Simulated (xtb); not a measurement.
# C3H4O2 (2-oxetanone): GFN0-xTB

What is the electronic atomisation energy of C3H4O2 (2-oxetanone) at GFN0-xTB? 

The calculation is run with xtb 6.7.1 later snapshot.

1 further run of the same task is left out (set aside as unsound or not needed).

## 1. The system as given

C3H4O2: 9 atoms, total charge 0, spin state singlet. As SMILES, `O=C1CCO1`. Geometry: relaxed at GFN2-xTB.

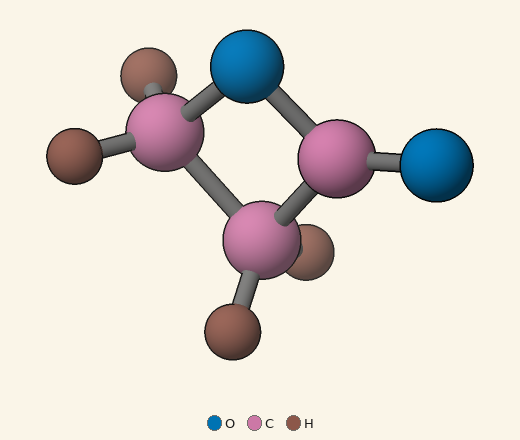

Viewed from a chosen angle; oxygen blue, carbon pink, hydrogen brown.

## 2. Energy and forces at GFN0-xTB

Contents of struc.tmol:

```
$coord
     -0.473735442182      0.878212421897     -4.319441489363  o
     -0.498037320145      0.427456049390     -2.123712013377  c
      1.459000849040      0.042197584363     -0.057939002981  c
     -0.886111477098     -0.347898579544      1.597291006840  c
     -2.495799087316      0.065800263659     -0.556203090261  o
      2.671581411428     -1.593795013509     -0.317625167027  h
      2.599299387162      1.697635464058      0.360257388399  h
     -1.154206922399     -2.241120697500      2.364670991528  h
     -1.221972501228      1.071512507185      3.052701376243  h
$end
```

The run is started by

```sh
$ xtb --chrg 0 --grad --gfn 0 --json -- struc.tmol | tee struc.out
```

What it wrote:

```text
* xtb version 6.7.1
[...]
          :  # basis functions                  28          :
[...]
          :  # electrons                        28          :
[...]
 Zeroth order Hamiltonian       ...        0 min,  0.000 sec ( 17.886%)
[...]
         ::                     SUMMARY                     ::
         :::::::::::::::::::::::::::::::::::::::::::::::::::::
         :: total energy             -15.073137658485 Eh    ::
         :: gradient norm              0.024055348153 Eh/a0 ::
         :: HOMO-LUMO gap              4.441880312033 eV    ::
         ::.................................................::
         :: H0 energy                -15.134737937835 Eh    ::
         :: repulsion energy           0.156674052783 Eh    ::
         :: electrostat energy        -0.057204074640 Eh    ::
         :: -> Gsolv                   0.000000000000 Eh    ::
         ::    -> Gsasa                0.000000000000 Eh    ::
         ::    -> Gshift               0.000000000000 Eh    ::
         :: dispersion energy         -0.001919529876 Eh    ::
         :: short-range corr.         -0.035950168917 Eh    ::
         :: add. restraining           0.000000000000 Eh    ::
         :: total charge               0.000000000000 e     ::
         :::::::::::::::::::::::::::::::::::::::::::::::::::::
[...]
        14        2.0000           -0.4025286             -10.9534 (HOMO)
        15                         -0.2392925              -6.5115 (LUMO)
[...]
     #   Z          covCN         q      C6AA      α(0)
     1   8          0.856    -0.534    24.475     6.638
     2   6          3.130     0.690    17.038     6.738
     3   6          3.851    -0.375    31.874     8.129
     4   6          4.115     0.093    21.272     6.633
     5   8          1.752    -0.362    19.937     6.042
     6   1          0.925     0.158     1.338     1.809
     7   1          0.925     0.158     1.339     1.810
     8   1          0.924     0.086     1.918     2.166
     9   1          0.924     0.086     1.918     2.166
[...]
     #   Z sym  total        # sym  WBO       # sym  WBO       # sym  WBO
 ---------------------------------------------------------------------------
     1   8      2.067 --     2      1.757     5      0.200
     2   6      3.890 --     1      1.757     5      1.150     3      0.949
     3   6      3.984 --     4      1.012     6      0.966     7      0.966
                             2      0.949
     4   6      3.951 --     3      1.012     8      0.976     9      0.976
                             5      0.965
     5   8      2.380 --     2      1.150     4      0.965     1      0.200
     6   1      0.985 --     3      0.966
     7   1      0.985 --     3      0.966
     8   1      0.999 --     4      0.976
     9   1      0.999 --     4      0.976
 ---------------------------------------------------------------------------
[...]
          | TOTAL ENERGY              -15.073137658485 Eh   |
          | GRADIENT NORM               0.024055348153 Eh/α |
          | HOMO-LUMO GAP               4.441880312033 eV   |
           -------------------------------------------------
[...]
```

Standard error:

```text
normal termination of xtb
```

Wall time 0.017 s (1 thread of Arm Neoverse V2, shared host).

## 3. The C atom: a single-point energy at GFN0-xTB

Contents of input.xyz:

```xyz
1
start
C      0.00000     0.00000     0.00000
```

Run the same way, it converges to -1.87986 Eh (log not shown).

## 4. The H atom: the energy at GFN0-xTB

Contents of in.coord:

```
$coord angs
     0.0000000     0.0000000     0.0000000  H
$end
```

Run the same way, it converges to -0.43814 Eh (log not shown).

## 5. The O atom: the energy at GFN0-xTB

Contents of struc.xyz:

```xyz
1

O      0.000000     0.000000     0.000000
```

Run the same way, it converges to -3.06034 Eh (log not shown).

## 6. Summary of results

Level: GFN0-xTB.

```
                                quantity         value
                  molecule: total energy  -15.07314 Eh
                 molecule: dipole moment        3.78 D
                   molecule: HOMO energy     -10.95 eV
                   molecule: LUMO energy      -6.51 eV
                 molecule: HOMO–LUMO gap       4.44 eV
             molecule: dispersion energy  -5.04 kJ/mol
      molecule: largest force on an atom    0.749 eV/Å
molecule: mean polarisability (D4 model)    42.1 bohr³
                    C atom: total energy   -1.87986 Eh
                   C atom: dipole moment        0.00 D
     C atom: HOMO energy (partly filled)      -9.80 eV
                     C atom: LUMO energy      -9.80 eV
  C atom: mean polarisability (D4 model)    12.3 bohr³
                    H atom: total energy   -0.43814 Eh
                   H atom: dipole moment        0.00 D
     H atom: HOMO energy (partly filled)     -11.92 eV
  H atom: mean polarisability (D4 model)     5.0 bohr³
                    O atom: total energy   -3.06034 Eh
                   O atom: dipole moment        0.00 D
     O atom: HOMO energy (partly filled)     -11.84 eV
  O atom: mean polarisability (D4 model)     5.2 bohr³
           electronic atomisation energy     42.459 eV
```

In words: The method runs without spin polarisation, so open shells lack the exchange term that lowers high spin: such energies come out too high. The largest force (molecule) is 0.75 eV/Å: the shape isn't a stationary point for this species at this level. Taking the molecule apart into free atoms costs 42.46 eV (979 kcal/mol), before zero-point energy and without spin-orbit coupling. Tight-binding and semi-empirical models aren't fitted to free atoms, so this value can be far from the true one.
